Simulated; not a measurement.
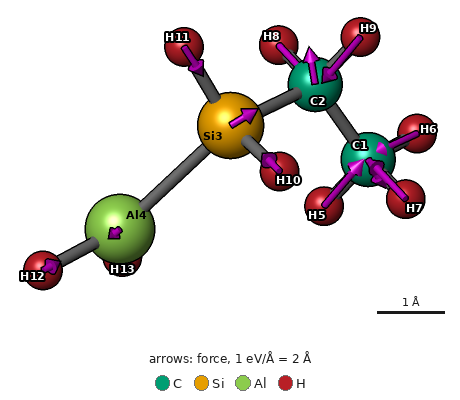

Starting geometry of C2H9AlSi with the computed forces as purple arrows. Style: ball-and-stick. Shown from a free direction.

The start comes from PBE-D4/def2-SVP.

Computed with RKS PBE0-D4/def2-TZVP.

Input
```yaml
crystal:
  periodic: [false, false, false]
  atoms:
    - {symbol: C, position_ang: [-1.084989, 0.085298, 1.406925]}
    - {symbol: C, position_ang: [-0.009930, -0.889996, 0.909840]}
    - {symbol: Si, position_ang: [1.218510, -0.108741, -0.330117]}
    - {symbol: Al, position_ang: [0.136179, 0.806880, -2.347178]}
    - {symbol: H, position_ang: [-1.705938, 0.471441, 0.570294]}
    - {symbol: H, position_ang: [-1.776108, -0.395720, 2.130020]}
    - {symbol: H, position_ang: [-0.636666, 0.963999, 1.915884]}
    - {symbol: H, position_ang: [-0.477597, -1.768694, 0.414451]}
    - {symbol: H, position_ang: [0.577820, -1.296366, 1.761253]}
    - {symbol: H, position_ang: [1.974392, 1.005618, 0.364435]}
    - {symbol: H, position_ang: [2.263194, -1.130195, -0.726689]}
    - {symbol: H, position_ang: [0.999900, 1.496994, -3.511564]}
    - {symbol: H, position_ang: [-1.458268, 0.724582, -2.542855]}
basis:
  gaussian: {orbitals: def2-TZVP}
hamiltonian: {xc: pbe0, dispersion: d4}
relax: {f_tol: 0.005, max_steps: 150}
```

Launched with:
```bash
dft run in.yaml --threads 4 --pin off --events-out ev --progress --plain --max-ram 10444MiB
```

> Is this structure relaxed? If not, where do the atoms go?

It isn't relaxed: the largest force vector, on H5, is 0.55 eV/Å. The final displacements follow the starting forces only in part (cosine between the two patterns 0.32). The atom that moves furthest after the best rigid fit is H12 (0.11 Å). Largest moves by element: H 0.11 Å, C 0.02 Å, Si 0.02 Å, Al 0.02 Å. Among the contacts that change: C2–Si3 1.912 → 1.889 Å, Si3–H10 1.515 → 1.497 Å, Si3–H11 1.514 → 1.496 Å, C1–H5 1.111 → 1.094 Å. Over 9 geometry steps the energy falls by 0.89 kcal/mol. Largest force component: 0.43 eV/Å at the start, 0.004 eV/Å at the end.

The PBE0-D4/def2-TZVP relaxation behind this (13 atoms in its input) took 33 s of wall time on 4 threads of Arm Neoverse V1. The host was shared, and the program was a development build.
